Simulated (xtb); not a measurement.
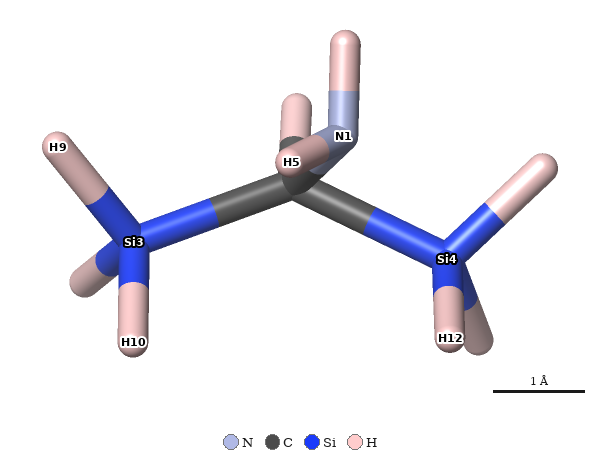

Fig. 1: The input geometry (stick view, seen at a tilt; atoms are numbered from 1 in the order of the input).

# Frequency calculation, with input and output: CH9NSi2 (part 1 of 2)

CH9NSi2, SMILES NC([SiH3])[SiH3], computed with GFN1-xTB, ALPB solvent furane (xtb 6.7.1).

The geometry was optimised with GFN1-xTB/ALPB(furane).

## The input (coord)
```
$coord
      0.751392901674      1.683386929078     -1.606002644274  n
     -0.998625770558      0.285839973611      0.261575890171  c
      0.455631865909      0.255868917274      3.500471981473  si
     -0.626746566493     -1.901933755391     -2.577057310675  si
      2.497310868215      1.959929450156     -0.870237777651  h
      0.032389905776      3.399125969409     -2.035197241699  h
     -2.839162324160      1.267099161084      0.241563690511  h
     -1.229947145474     -0.966746090836      5.295900772480  h
      0.951987329803      2.828239707160      4.344064620767  h
      2.863048462376     -1.078636774675      3.462847534332  h
     -1.737489788026     -0.775297937150     -4.815929234086  h
      1.967658430005     -2.731183373399     -2.899765840977  h
     -2.049067831454     -4.291265672845     -2.274039726591  h
$end
```

## File .CHRG
```
0
```

## File .UHF
```
0
```

## File detailed.inp
```
$thermo
   temp=273.15,323.15,373.15,423.15
   sthr=1
$end
```

Launched with:
```bash
xtb coord --input detailed.inp --hess --gfn 1 --alpb furane > out.txt
```

## The program's output
```
* xtb version 6.7.1
   ID    Z sym.   atoms
    1    7 n      1
    2    6 c      2
    3   14 si     3, 4
    4    1 h      5-13

           -------------------------------------------------
          |                Calculation Setup                |
           -------------------------------------------------

          program call               : xtb coord --input detailed.inp --hess --gfn 1 --alpb furane
          coordinate file            : coord
          omp threads                :                     1

           -------------------------------------------------
          |                 G F N 1 - x T B                 |
           -------------------------------------------------

      * Hamiltonian:
        H0-scaling (s, p, d)           1.850000    2.250000    2.000000
        zeta-weighting                 0.000000
      * Dispersion:
        s8                             2.400000
        a1                             0.630000
        a2                             5.000000
        s9                             0.000000
      * Repulsion:
        kExp                           1.500000
        rExp                           1.000000
      * Coulomb:
        alpha                          2.000000
        third order                    atomic
        anisotropic                    false
      * Halogen bond correction:
        rad-scale                      1.300000
        damping                        0.440000

      * Solvation model:               ALPB
        Solvent                        furane
        Parameter file                 internal GFN1-xTB/ALPB
        Dielectric constant                2.9400E+00
        Reference state                gsolv [1 M gas/solution]
        Free energy shift                  2.8947E-03 Eh       1.8165E+00 kcal/mol
        Temperature                        2.9815E+02 K
        Density                            9.3600E-01 kg/L
        Solvent mass                       6.8070E+01 g/mol
        Interaction kernel             P16
        Born radius scaling (c1)           1.3436E+00
        Born radii integrator          GBOBC
        Born offset                        0.0000E+00 a0       0.0000E+00 AA
        H-bond correction              true
        Ion screening                  false
        Surface tension                    1.0000E-05 Eh       1.5569E+01 dyn/cm
        Grid points                               230 per atom

          ...................................................
          :                      SETUP                      :
          :.................................................:
          :  # basis functions                  46          :
          :  # atomic orbitals                  44          :
          :  # shells                           28          :
          :  # electrons                        26          :
          :  # halogen bonds                     0          :
          :  max. iterations                   250          :
          :  Hamiltonian                  GFN1-xTB          :
          :  restarted?                      false          :
          :  GBSA solvation                   true          :
          :  PC potential                    false          :
          :  electronic temp.          300.0000000     K    :
          :  accuracy                    1.0000000          :
          :  -> integral cutoff          0.2500000E+02      :
          :  -> integral neglect         0.1000000E-07      :
          :  -> SCF convergence          0.1000000E-05 Eh   :
          :  -> wf. convergence          0.2000000E-04 e    :
          :  Broyden damping             0.4000000          :
          :  net charge                          0          :
          :  unpaired electrons                  0          :
          ...................................................

 iter      E             dE          RMSdq      gap      omega  full diag
   1    -13.9838783 -0.139839E+02  0.621E+00    4.88       0.0  T
   2    -14.0230414 -0.391631E-01  0.371E+00    5.46       1.0  T
   3    -14.0240153 -0.973859E-03  0.662E-01    5.29       1.0  T
   4    -14.0257973 -0.178203E-02  0.177E-01    5.41       1.0  T
   5    -14.0258766 -0.792740E-04  0.210E-02    5.39       1.3  T
   6    -14.0258777 -0.117174E-05  0.682E-03    5.39       4.1  T
   7    -14.0258779 -0.153181E-06  0.129E-03    5.39      21.5  T
   8    -14.0258779 -0.433732E-08  0.346E-04    5.39      80.0  T
   9    -14.0258779 -0.158581E-09  0.509E-05    5.39     545.1  T
  10    -14.0258779 -0.946265E-11  0.209E-05    5.39    1329.8  T

   *** convergence criteria satisfied after 10 iterations ***

         #    Occupation            Energy/Eh            Energy/eV
      -------------------------------------------------------------
         1        2.0000           -0.7717253             -20.9997
       ...           ...                  ...                  ...
         7        2.0000           -0.4794889             -13.0476
         8        2.0000           -0.4715039             -12.8303
         9        2.0000           -0.4658225             -12.6757
        10        2.0000           -0.4568994             -12.4329
        11        2.0000           -0.4485916             -12.2068
        12        2.0000           -0.4431180             -12.0579
        13        2.0000           -0.4013083             -10.9202 (HOMO)
        14                         -0.2031782              -5.5288 (LUMO)
        15                         -0.1788307              -4.8662
        16                         -0.1756261              -4.7790
        17                         -0.1669766              -4.5437
        18                         -0.1408309              -3.8322
       ...                                ...                  ...
        44                          1.7199886              46.8033
      -------------------------------------------------------------
                  HL-Gap            0.1981301 Eh            5.3914 eV
             Fermi-level           -0.3022433 Eh           -8.2245 eV

 SCC (total)                   0 d,  0 h,  0 min,  0.016 sec
 SCC setup                      ...        0 min,  0.001 sec (  3.179%)
 Dispersion                     ...        0 min,  0.000 sec (  0.423%)
 classical contributions        ...        0 min,  0.000 sec (  0.195%)
 integral evaluation            ...        0 min,  0.004 sec ( 24.325%)
 iterations                     ...        0 min,  0.004 sec ( 24.593%)
 molecular gradient             ...        0 min,  0.007 sec ( 46.175%)
 printout                       ...        0 min,  0.000 sec (  1.003%)

         :::::::::::::::::::::::::::::::::::::::::::::::::::::
         ::                     SUMMARY                     ::
         :::::::::::::::::::::::::::::::::::::::::::::::::::::
         :: total energy             -13.894085246345 Eh    ::
         :: total w/o Gsasa/hb       -13.892434948252 Eh    ::
         :: gradient norm              0.000039162060 Eh/a0 ::
         :: HOMO-LUMO gap              5.391394810385 eV    ::
         ::.................................................::
         :: SCC energy               -14.025877897970 Eh    ::
         :: -> electrostatic           0.018352777160 Eh    ::
         :: -> Gsolv                  -0.004771945425 Eh    ::
         ::    -> Gelec               -0.003121647333 Eh    ::
         ::    -> Gsasa               -0.004544646709 Eh    ::
         ::    -> Ghb                 -0.000000373271 Eh    ::
         ::    -> Gshift               0.002894721888 Eh    ::
         :: repulsion energy           0.136579070002 Eh    ::
         :: dispersion energy         -0.004786418377 Eh    ::
         :: halogen bond corr.         0.000000000000 Eh    ::
         :: add. restraining           0.000000000000 Eh    ::
         :: total charge              -0.000000000000 e     ::
         :::::::::::::::::::::::::::::::::::::::::::::::::::::

           -------------------------------------------------
          |                Numerical Hessian                |
           -------------------------------------------------
step length          :   0.00500
SCC accuracy         :   0.30000
Hessian scale factor :   1.00000
frozen atoms in %    :   0.00000    0
RMS gradient         :   0.00004
estimated CPU  time      0.02 min

writing file <hessian>.

 projected vibrational frequencies (cm⁻¹)
eigval :       -0.00    -0.00    -0.00     0.00     0.00     0.00
eigval :      104.36   125.94   163.72   296.89   329.27   427.72
eigval :      499.99   552.98   585.70   629.81   665.77   774.59
eigval :      787.58   830.16   844.74   864.30   883.20   945.71
eigval :      950.21   987.55  1005.78  1008.78  1204.54  1511.37
eigval :     2051.10  2176.88  2185.69  2196.07  2200.70  2209.20
eigval :     2878.05  3422.96  3502.21
           -------------------------------------------------
          |                Property Printout                |
           -------------------------------------------------

    * Orbital Energies and Occupations

         #    Occupation            Energy/Eh            Energy/eV
      -------------------------------------------------------------
         1        2.0000           -0.7717257             -20.9997
         2        2.0000           -0.6371749             -17.3384
         3        2.0000           -0.6194814             -16.8569
         4        2.0000           -0.5830327             -15.8651
         5        2.0000           -0.5613614             -15.2754
         6        2.0000           -0.5251634             -14.2904
         7        2.0000           -0.4794890             -13.0476
         8        2.0000           -0.4715039             -12.8303
         9        2.0000           -0.4658225             -12.6757
        10        2.0000           -0.4568995             -12.4329
        11        2.0000           -0.4485916             -12.2068
        12        2.0000           -0.4431181             -12.0579
        13        2.0000           -0.4013085             -10.9202 (HOMO)
        14                         -0.2031781              -5.5288 (LUMO)
        15                         -0.1788304              -4.8662
        16                         -0.1756258              -4.7790
        17                         -0.1669764              -4.5437
        18                         -0.1408307              -3.8322
        19                         -0.1184497              -3.2232
        20                         -0.1083921              -2.9495
        21                         -0.0894058              -2.4329
        22                         -0.0824605              -2.2439
        23                         -0.0629731              -1.7136
        24                         -0.0572187              -1.5570
       ...                                ...                  ...
        44                          1.7199887              46.8033
      -------------------------------------------------------------
                  HL-Gap            0.1981305 Eh            5.3914 eV
             Fermi-level           -0.3022433 Eh           -8.2245 eV

  Mulliken/CM5 charges         n(s)   n(p)   n(d)
     1n    -0.34941 -0.80000   1.471  3.878  0.000
     2c    -0.09095 -0.03529   1.064  3.027  0.000
     3si    0.22604 -0.07430   1.295  1.936  0.543
     4si    0.21364 -0.06995   1.225  1.884  0.677
     5h     0.22239  0.41518   0.778  0.000  0.000
     6h     0.22629  0.41698   0.774  0.000  0.000
     7h     0.05404  0.12347   0.946  0.000  0.000
     8h    -0.07381  0.01284   1.074  0.000  0.000
     9h    -0.07854  0.00844   1.079  0.000  0.000
    10h    -0.07603  0.01108   1.076  0.000  0.000
    11h    -0.08395  0.00785   1.084  0.000  0.000
    12h    -0.08359  0.00818   1.084  0.000  0.000
    13h    -0.10612 -0.02449   1.106  0.000  0.000

Wiberg/Mayer (AO) data.
largest (>0.10) Wiberg bond orders for each atom

 ---------------------------------------------------------------------------
Molecule has no symmetry elements
It seems to be the C1 point group
     #   Z sym  total        # sym  WBO       # sym  WBO       # sym  WBO
```

Timing: the xtb run behind this (13 atoms in its input) needed 1.1 s of wall time on one thread of Intel Xeon Platinum 8488C (Sapphire Rapids). The host was shared with other jobs.
